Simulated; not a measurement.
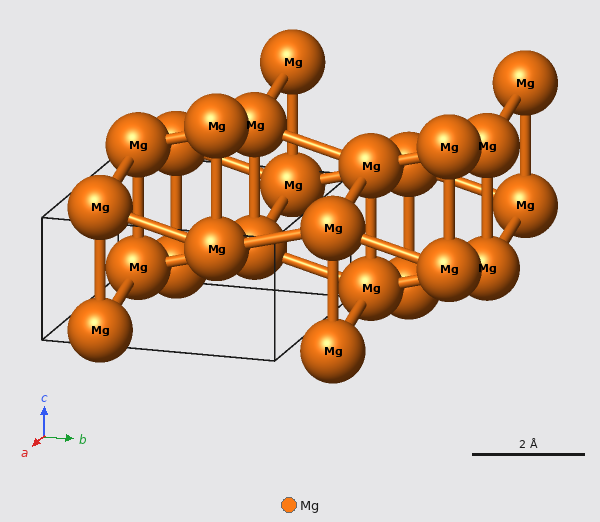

Fig. 1: The starting structure (ball-and-stick view of the cell 2 times as large as that of the calculation, set on its symmetry axes, repeated 1 × 2 × 2, seen slightly off an axis). An atom can appear more than once, as a periodic image.

# Geometry relaxation of Mg

Mg (2 atoms in the cell), computed with DFT, PBE, PAW with the program's default frozen-core files, scalar-relativistic, no spin polarisation.

Its volume is 0.43 times that of the source entry. It belongs to a series of runs on one base structure; here: shape and atoms relaxed at 0.43 of the volume.

Input file
```yaml
crystal:
  lattice:
    - [-2.1985276456, 2.1985276456, 1.1445017798]
    - [2.1985276456, -2.1985276456, 1.1445017798]
    - [2.1985276456, 2.1985276456, -1.1445017798]
  atoms:
    - { symbol: Mg, position: [-0.375, -0.125, -0.25] }
    - { symbol: Mg, position: [0.375, 0.125, 0.25] }
kpoints:
  mp_grid: { grid: [16, 16, 16] }
scf:
  occupations: { method: fermi_dirac, width: 0.05 }
hamiltonian:
  xc: pbe
  pseudopotentials: { kind: paw }
output:
  forces: true
  stress: true
  write_density: true
  write_potential: true
  elf: true
  volumetric_format: npy
relax:
  f_tol: 0.005
  max_steps: 30
  cell: { stress_tol: 0.68, fix: [volume] }
```

Hardware: 1 thread of Arm Neoverse V1, 112 GiB of memory available, shared host.

Run as:
```bash
dft run input.yaml --threads 1 --pin off --max-ram 2048MiB --backend cpu --events-out ev --progress --plain --runs-dir out
```

What the program printed
```
Engine: dft, aarch64-unknown-linux-gnu
Pseudopotentials: kind: paw
Pseudopotential: Mg, paw, valence charge 10, recommended cutoff 420 eV (normal), Mg.paw
Functional definition: PBE
  parameter kappa = 0.804
  parameter beta = 0.06672455060314922
  exchange = pbe_x(kappa = kappa, mu = beta*pi^2/3)
  correlation = pbe_c(beta = beta)
Crystal: 2 atoms, lattice volume = 22.128 Å³
Basis set: ecut = 420 eV, 435 PW (Γ), exchange–correlation on 48×48×48 points (8 copies of the dense FFT grid, shifted against one another)
Bands: 14, of which v1, the nominal top of the filled ones, is band 10 counted from 1 (9 counted from 0)
Symmetry: 16 space group operations
Space group: I41/amd (ITA 141), of the structure as read, at distance tolerance 2.8e-5 Å
k-points: 349 of 4096
Non-local potential: Mg, projectors of the file, l = 0: 3, l = 1: 2, l = 2: 1
PAW form: soft (Blöchl's): semilocal exchange-correlation on the pseudo side does not see the compensation charge
PAW one-centre angular grid: Mg, 110 points (default); XC on 64 Gauss nodes
Initial density: superposition of atomic densities (neutral atoms: chi_scale 0, normalization atom), corrected by the library's trained network
Initial wavefunctions: pseudopotential atomic-orbital guess
Functional: x = pbe(κ = 0.804, μ = 0.2195149727645171), c = pbe(β = 0.06672455060314922)
SCF iter   1: F=—  HF=-3842.003918 eV  |F-HF|=—  |Δ(HF+E_count)|=         —  Δρ=2.84e-3  dr2=1.44e-3  ethr=1.77e-3  ⟨swp⟩=5.1  Hψ=25678  notcnv=0
preconditioner: auto → none  [metal: Δε(μ)=0.026 eV  Ē_g=10.335 eV  σ=0.050 eV  W_gap=0.13  n_scr=4 (ndim 8)  ℏωp=15.8 eV  f_vac=0.000  D(μ)=0.64/eV (n_scr^D=4)  sad-step TF]
SCF iter   2: F=—  HF=-3842.003539 eV  |F-HF|=—  |Δ(HF+E_count)|=   3.79e-4  Δρ=1.87e-3  dr2=6.41e-4  ethr=7.19e-6  ⟨swp⟩=1.2  Hψ=7824  notcnv=0
SCF iter   3: F=—  HF=-3842.003383 eV  |F-HF|=—  |Δ(HF+E_count)|=   1.57e-4  Δρ=2.62e-4  dr2=4.62e-6  ethr=3.21e-6  ⟨swp⟩=2.5  Hψ=7783  notcnv=0
SCF iter   4: F=—  HF=-3842.003371 eV  |F-HF|=—  |Δ(HF+E_count)|=   1.18e-5  Δρ=2.95e-4  dr2=6.55e-6  ethr=2.31e-8  ⟨swp⟩=2.0  Hψ=8410  notcnv=0
SCF iter   5: F=—  HF=-3842.003361 eV  |F-HF|=—  |Δ(HF+E_count)|=   9.37e-6  Δρ=2.66e-5  dr2=4.99e-8  ethr=2.31e-8  ⟨swp⟩=2.0  Hψ=8367  notcnv=0
SCF iter   6: F=-3842.003361 eV  HF=-3842.003361 eV  |F-HF|=8.64e-11  |Δ(HF+E_count)|=   7.65e-8  Δρ=7.12e-7  dr2=3.57e-11  ethr=2.49e-10  ⟨swp⟩=7.0  Hψ=26676  notcnv=0
SCF 1 converged in 6 iterations: F = -3842.003361 eV  dr2 = 3.57e-11
  greatest PAW one-centre occupation: 1.000 electrons in one spin orbital (limit 2), on the Mg atom at site 1 (counted from 0), in its partial waves of l = 1
relax step   1: F+E_penalty+E_count = -3842.00336137 eV  Δ(F+E_penalty+E_count) = +0.000e0 eV  max|allowed force component| = 3.469e-18 eV/Å  Δτ_max = 0.0000 Å  P = +109.189 GPa  Ω = 22.128 Å³  fix = [volume]  reactions: volume +109.189 GPa  (6 SCF iters, accepted)
Initial density: handed on by an earlier stage of this run
Initial wavefunctions: those handed on with the density
iter 1 solved again at ethr=2.35e-7 eV; its pass at ethr=3.10e-3 eV (dr2=4.69e-5 eV) is discarded
SCF iter   1: F=—  HF=-3842.045038 eV  |F-HF|=—  |Δ(HF+E_count)|=         —  Δρ=5.22e-4  dr2=4.13e-5  ethr=2.35e-7  ⟨swp⟩=2.5  Hψ=36571  notcnv=0
preconditioner: auto → none  [metal: Δε(μ)=0.011 eV  Ē_g=10.341 eV  σ=0.050 eV  W_gap=0.05  n_scr=4 (ndim 8)  ℏωp=15.8 eV  f_vac=0.000  D(μ)=0.55/eV (n_scr^D=4)]
SCF iter   2: F=—  HF=-3842.045025 eV  |F-HF|=—  |Δ(HF+E_count)|=   1.32e-5  Δρ=2.57e-4  dr2=9.30e-6  ethr=2.07e-7  ⟨swp⟩=1.0  Hψ=4886  notcnv=0
SCF iter   3: F=-3842.045025 eV  HF=-3842.045025 eV  |F-HF|=8.72e-9  |Δ(HF+E_count)|=   5.02e-7  Δρ=1.76e-5  dr2=3.89e-8  ethr=1.00e-9  ⟨swp⟩=7.0  Hψ=26754  notcnv=0
SCF 2 converged in 3 iterations: F = -3842.045025 eV  dr2 = 3.89e-8
relax step   2: F+E_penalty+E_count = -3842.04502548 eV  Δ(F+E_penalty+E_count) = -4.166e-2 eV  max|allowed force component| = 1.041e-17 eV/Å  Δτ_max = 0.0000 Å  P = +108.486 GPa  Ω = 22.128 Å³  energy of the carried Pulay correction = +7.558e-6 eV  fix = [volume]  reactions: volume +108.486 GPa  (3 SCF iters, dr2 threshold 2.00e-7 eV, accepted)
Basis set: ecut = 420 eV, 427 PW (Γ), exchange–correlation on 48×48×48 points (8 copies of the dense FFT grid, shifted against one another)
iter 1 solved again at ethr=4.73e-7 eV; its pass at ethr=3.10e-3 eV (dr2=9.46e-5 eV) is discarded
SCF iter   1: F=—  HF=-3842.063974 eV  |F-HF|=—  |Δ(HF+E_count)|=         —  Δρ=7.08e-4  dr2=8.69e-5  ethr=4.73e-7  ⟨swp⟩=2.1  Hψ=36591  notcnv=0
preconditioner: auto → none  [metal: Δε(μ)=0.013 eV  Ē_g=10.344 eV  σ=0.050 eV  W_gap=0.07  n_scr=4 (ndim 8)  ℏωp=15.8 eV  f_vac=0.000  D(μ)=0.60/eV (n_scr^D=4)]
SCF iter   2: F=—  HF=-3842.063955 eV  |F-HF|=—  |Δ(HF+E_count)|=   1.95e-5  Δρ=3.30e-4  dr2=1.74e-5  ethr=4.35e-7  ⟨swp⟩=1.0  Hψ=4886  notcnv=0
SCF iter   3: F=-3842.063953 eV  HF=-3842.063953 eV  |F-HF|=4.72e-9  |Δ(HF+E_count)|=   1.91e-6  Δρ=2.52e-5  dr2=8.21e-8  ethr=1.00e-9  ⟨swp⟩=7.0  Hψ=26855  notcnv=0
SCF 3 converged in 3 iterations: F = -3842.063953 eV  dr2 = 8.21e-8
relax step   3: F+E_penalty+E_count = -3842.06395298 eV  Δ(F+E_penalty+E_count) = -1.893e-2 eV  max|allowed force component| = 3.469e-18 eV/Å  Δτ_max = 0.0000 Å  P = +107.869 GPa  Ω = 22.128 Å³  energy of the carried Pulay correction = +1.695e-5 eV  fix = [volume]  reactions: volume +107.869 GPa  (3 SCF iters, dr2 threshold 2.00e-7 eV, accepted)
Initial wavefunctions: pseudopotential atomic-orbital guess (no wavefunctions were taken with the density)
iter 1 solved again at ethr=1.03e-8 eV; its pass at ethr=3.10e-3 eV (dr2=2.06e-6 eV) is discarded
SCF iter   1: F=—  HF=-3842.063960 eV  |F-HF|=—  |Δ(HF+E_count)|=         —  Δρ=7.93e-5  dr2=1.16e-7  ethr=1.03e-8  ⟨swp⟩=3.5  Hψ=40315  notcnv=0
preconditioner: auto → none  [metal: Δε(μ)=0.014 eV  Ē_g=10.343 eV  σ=0.050 eV  W_gap=0.07  n_scr=4 (ndim 8)  ℏωp=15.8 eV  f_vac=0.000  D(μ)=0.60/eV (n_scr^D=4)]
SCF iter   2: F=—  HF=-3842.063956 eV  |F-HF|=—  |Δ(HF+E_count)|=   4.13e-6  Δρ=3.97e-5  dr2=2.76e-8  ethr=5.80e-10  ⟨swp⟩=2.2  Hψ=6240  notcnv=0
SCF iter   3: F=-3842.063956 eV  HF=-3842.063956 eV  |F-HF|=1.83e-9  |Δ(HF+E_count)|=   5.81e-7  Δρ=2.39e-6  dr2=1.75e-10  ethr=1.85e-11  ⟨swp⟩=5.1  Hψ=24381  notcnv=0
SCF 4 converged in 3 iterations: F = -3842.063956 eV  dr2 = 1.75e-10
relax step   4: F+E_penalty+E_count = -3842.06395634 eV  Δ(F+E_penalty+E_count) = -3.361e-6 eV  max|allowed force component| = 1.735e-18 eV/Å  Δτ_max = 0.0000 Å  P = +107.871 GPa  Ω = 22.128 Å³  fix = [volume]  reactions: volume +107.871 GPa  stress off target by 6.58e-1 GPa on what of the cell is left free  SCF on the basis re-selected at this cell (its energy is not comparable with the rows above)  (3 SCF iters)
```

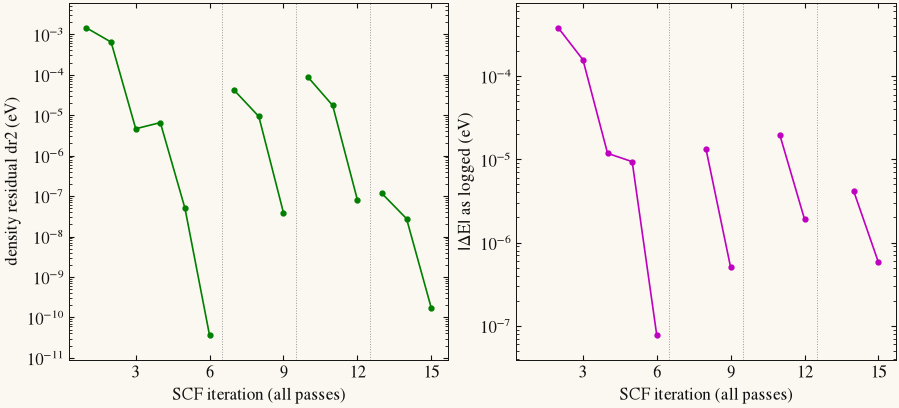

Fig. 2: Convergence of the self-consistent field: density residual dr2 and size of the energy change against the SCF iteration. The dotted lines part the SCF passes of the relaxation: geometry steps, rejected trials and re-solves on a re-selected basis. The passes take 6, 3, 3 and 3 iterations.

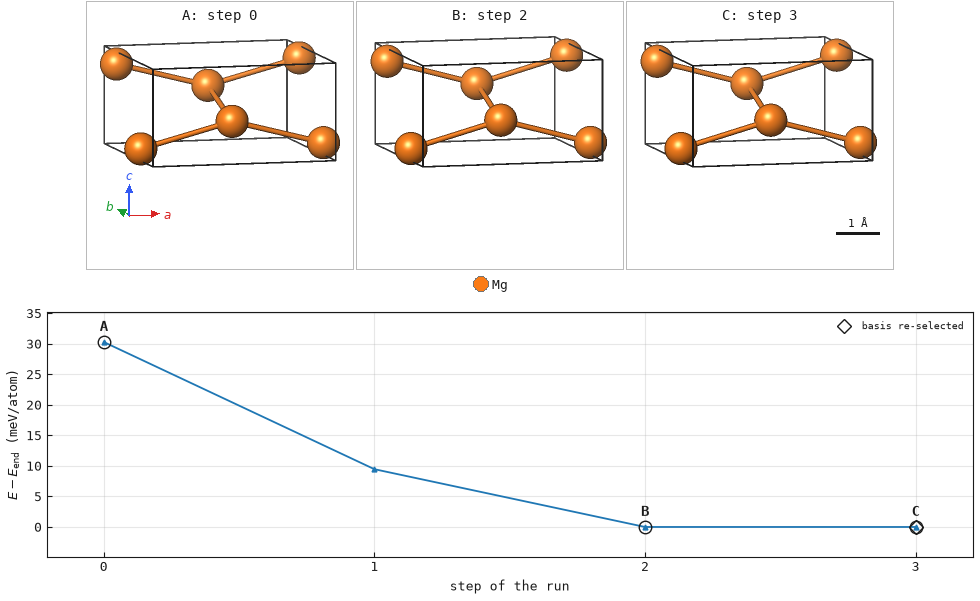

Fig. 3: Frames of the relaxation (ball-and-stick view of the cell 2 times as large as that of the calculation, set on its symmetry axes, seen slightly off an axis) above the curves, on which the letters mark them (the first geometry is step 0 here and step 1 in the log).

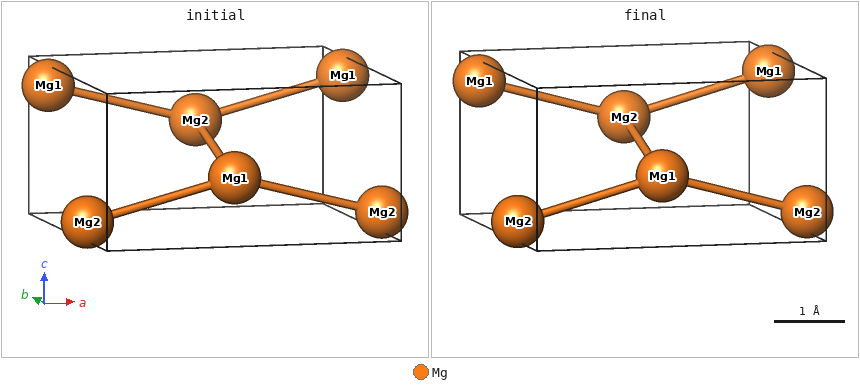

Fig. 4: Before (left) and after (right) the relaxation, at one scale (ball-and-stick view of the cell 2 times as large as that of the calculation, set on its symmetry axes, seen slightly off an axis). After 2 geometry steps the energy has fallen by 30.3 meV per atom. All forces vanish by symmetry, so only the cell relaxes. The pressure goes from 109.19 to 107.87 GPa. The atoms keep their places relative to the cell (all moves are under 0.005 Å). The drawn cell changes at constant volume: a = b 4.397 → 4.320 Å (−1.7 %), c 2.289 → 2.371 Å (+3.6 %). Distances before and after: Mg1–Mg1 2.289 → 2.371 Å, Mg1–Mg2 2.272 → 2.240 Å. The space group stays I4_1/amd (No. 141). A last SCF at the same geometry on a re-selected plane-wave basis shifts the energy by next to nothing (0.0 meV per atom). (Atoms are counted from 1 in the order of the input.)

```
basis re-selected at this cell: Δ(F+E_penalty+E_count) = -3.361e-6 eV, ΔP = +0.002 GPa vs the last step (what re-selecting the basis moved, of the pressure what is left beyond the Pulay correction that the steps carried, after the strain that the cell walked since its last selection, with what the two solves' SCF thresholds leave and, on support functions, any second-order correction that the steps lacked; it is no measure of the basis error at this ecutwfc). This SCF's stress stands 6.58e-1 GPa from its target on what of the cell is left free (relax.cell.stress_tol is 6.80e-1 GPa) and its largest allowed force component is 1.73e-18 eV/Å (relax.f_tol is 5.00e-3 eV/Å): within both
SCF converged after 3 iterations
Free energy (F): -3842.063956 eV
Harris-Foulkes:  -3842.063956 eV  (|F-HF|=1.83e-9)
Internal energy: -3842.058993 eV  (E = F + TS)
E sigma→0 (E₀):  -3842.061475 eV
Entropy (-TS):   -0.004963 eV (-2.482 meV/atom)
Fermi energy:    14.342443 eV
--- Per-component energies (eV) ---
  E_band       = -551.377827
  E_kinetic    = 163.894840
  E_local      = -2636.037673  (includes V_loc(G=0)·N_el)
  E_nonlocal   = 193.506751
  E_hartree    = 927.249370
  E_xc         = -64.262602
  E_vxc        = -83.293258  (∫ρ·V_xc dr)
  E_paw        = -579.362615  (= ΣΔE_a)
  E_vpaw       = -43.947559  (= ΣTr[D̂ρ^β])
  E_aug_tail   = -0.000006  (compensation charges beyond the density's cutoff)
  E_ewald      = -1847.047059
  E_smearing   = -0.004963  (= −TS)
  E_closure    = 0.000000  (closes the sum)
  Σ components = -3842.063956   (vs F -3842.063956, Δ=0.00e0)
--- Forces (eV/Å), atoms counted from 1 ---
  atom   1  Mg    -0.00000000     0.00000000     0.00000000
  atom   2  Mg    -0.00000000     0.00000000     0.00000000
  max |Σ_I F_I| component: 1.04e-17 eV/Å
--- Stress (GPa, compression-positive) ---
      107.542480       0.000000      -0.000000
        0.000000     107.542480       0.000000
       -0.000000      -0.000000     108.528906
  P = ⅓ Tr σ = 107.8713 GPa (1078.713 kbar)
--- Band table (eV; the first three rows and the last of 349) ---
  k-point 0: bands = ["-62.0277", "-61.8437", "-28.9293", "-28.9293", "-28.4756", "-28.4702", "-28.4647", "-28.4647", "3.5686", "16.0727", "18.1626", "18.1626", "21.2004", "27.4582"]
  k-point 1: bands = ["-62.0259", "-61.8454", "-28.9259", "-28.9254", "-28.4887", "-28.4704", "-28.4698", "-28.4560", "3.6334", "15.5315", "18.2051", "18.3914", "21.6347", "27.1460"]
  k-point 2: bands = ["-62.0205", "-61.8505", "-28.9159", "-28.9137", "-28.5106", "-28.4870", "-28.4685", "-28.4474", "3.8272", "14.4227", "18.3328", "18.7619", "22.7308", "26.3782"]
  k-point 348: bands = ["-61.9326", "-61.9326", "-29.0325", "-29.0325", "-28.4766", "-28.4766", "-28.4104", "-28.4104", "10.4485", "10.4485", "12.1984", "12.1984", "27.2458", "27.2458"]
--- Relaxed structure (3 steps of the walk, 3 accepted, 1 SCFs on fresh bases) ---
  F+E_penalty+E_count = -3842.06395634 eV   max|allowed force component| = 1.735e-18 eV/Å   (the final SCF, on the basis selected at the relaxed cell)
  cell:  # Å, volume = 22.1279 Å³
    - [-2.16022108862152, 2.16022108862152, 1.1854518850916418]
    - [2.16022108862152, -2.16022108862152, 1.1854518850916418]
    - [2.16022108862152, 2.16022108862152, -1.1854518850916418]
  atoms:
    - { symbol: Mg, position: [-0.37499999999999994, -0.12500000000000003, -0.24999999999999997] }
    - { symbol: Mg, position: [0.37499999999999994, 0.12500000000000003, 0.24999999999999997] }
```

File rho_z.tsv
```
# z_ang	rho[e/angstrom^3]
# format = dft-planar-average/11
# lattice	-2.160221089	2.160221089	1.185451885
# lattice	2.160221089	-2.160221089	1.185451885
# lattice	2.160221089	2.160221089	-1.185451885
# sites	2
# site	12	-0.000000000	-1.080110544	-0.296362971
# site	12	0.000000000	1.080110544	0.296362971
0.000000	2.348342e-1
0.136540	2.638991e-1
0.273079	3.988419e-1
0.409619	7.250752e-1
0.546158	1.230508e0
0.682698	1.722534e0
0.819238	1.929482e0
0.955777	1.722534e0
1.092317	1.230508e0
1.228857	7.250752e-1
1.365396	3.988419e-1
1.501936	2.638991e-1
1.638475	2.348342e-1
1.775015	2.638991e-1
1.911555	3.988419e-1
2.048094	7.250752e-1
2.184634	1.230508e0
2.321173	1.722534e0
2.457713	1.929482e0
2.594253	1.722534e0
2.730792	1.230508e0
2.867332	7.250752e-1
3.003872	3.988419e-1
3.140411	2.638991e-1
```

Trajectory as extended XYZ (Å, eV, eV/Å), 4 frames, from step=1 to step=4
```
2
Lattice="-2.1985 2.1985 1.1445 2.1985 -2.1985 1.1445 2.1985 2.1985 -1.1445" Properties=species:S:1:pos:R:3:forces:R:3 step=1 energy=-3842.00336 pressure_GPa=109.19
Mg    0.0000   -1.0993   -0.2861    0.0000   0.0000   0.0000
Mg    0.0000    1.0993    0.2861    0.0000   0.0000   0.0000
2
Lattice="-2.1812 2.1812 1.1628 2.1812 -2.1812 1.1628 2.1812 2.1812 -1.1628" Properties=species:S:1:pos:R:3:forces:R:3 step=2 energy=-3842.04502 pressure_GPa=108.49
Mg    0.0000   -1.0906   -0.2907    0.0000   0.0000   0.0000
Mg    0.0000    1.0906    0.2907    0.0000   0.0000   0.0000
2
Lattice="-2.1602 2.1602 1.1855 2.1602 -2.1602 1.1855 2.1602 2.1602 -1.1855" Properties=species:S:1:pos:R:3:forces:R:3 step=3 energy=-3842.06395 pressure_GPa=107.87
Mg    0.0000   -1.0801   -0.2964    0.0000   0.0000   0.0000
Mg    0.0000    1.0801    0.2964    0.0000   0.0000   0.0000
2
Lattice="-2.1602 2.1602 1.1855 2.1602 -2.1602 1.1855 2.1602 2.1602 -1.1855" Properties=species:S:1:pos:R:3:forces:R:3 step=4 energy=-3842.06396 pressure_GPa=107.87
Mg    0.0000   -1.0801   -0.2964    0.0000   0.0000   0.0000
Mg    0.0000    1.0801    0.2964    0.0000   0.0000   0.0000
```

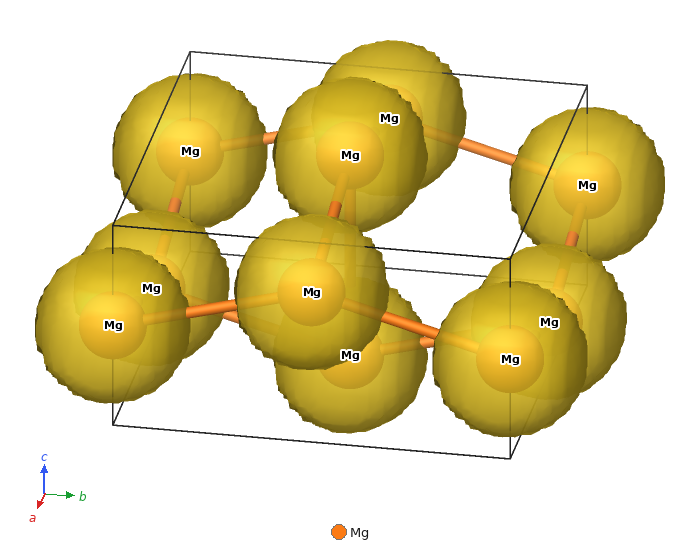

Fig. 5: Isosurface of the valence pseudo-density at 0.3 e/Å³ (yellow), seen at an oblique angle. Sticks mark near contacts. The outline is the cell set on symmetry axes. At this value the density breaks into separate islands; it holds about 80 % of the electrons treated as valence (semicore included). It is pinched off along the Mg–Mg (2.24 Å) and Mg–Mg (2.37 Å) contacts. On the grid the lowest density along these lines, outside the cores, is 0.2 e/Å³ (Mg–Mg, 2.24 Å) and 0.22 e/Å³ (Mg–Mg, 2.37 Å). In a PAW calculation such maps are meaningful between the atoms, not at the nuclei.

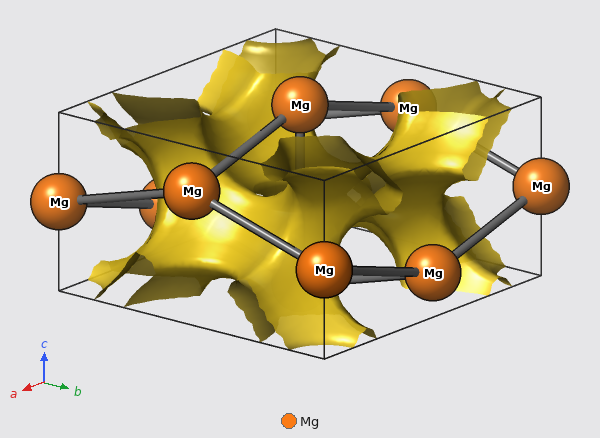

Fig. 6: Isosurface of the electron localisation function at 0.55 (yellow), seen at an oblique angle. Only the valence region is drawn (cores and ρ < 0.01 e/Å³ removed). Sticks mark near contacts. The outline is the cell set on symmetry axes. Profiles from the grid: Mg–Mg (2.24 Å): the ELF is about 0.15 at the midpoint (no localised pair between them). Mg–Mg (2.37 Å): the ELF is about 0.30 at the midpoint; no localised pair between them.

Key numbers

- outcome: converged
- space group (tolerance 0.01 Å): I4₁/amd (141)
- electrons treated: 20
- free energy: −3842.0640 eV
- Fermi energy: 14.342 eV
- pressure: 107.87 GPa
- final volume: 22.13 Å³
- largest force (length of the vector) at the end: under 0.001 eV/Å
- final cell: a = 3.277 Å, b = 3.277 Å, c = 3.277 Å, α = 97.52°, β = 97.52°, γ = 137.58°
- wall time: 22 s
- peak memory: 0.38 GiB

Notes

The cell is under a pressure of 108 GPa at this level, so it is not at its equilibrium volume.
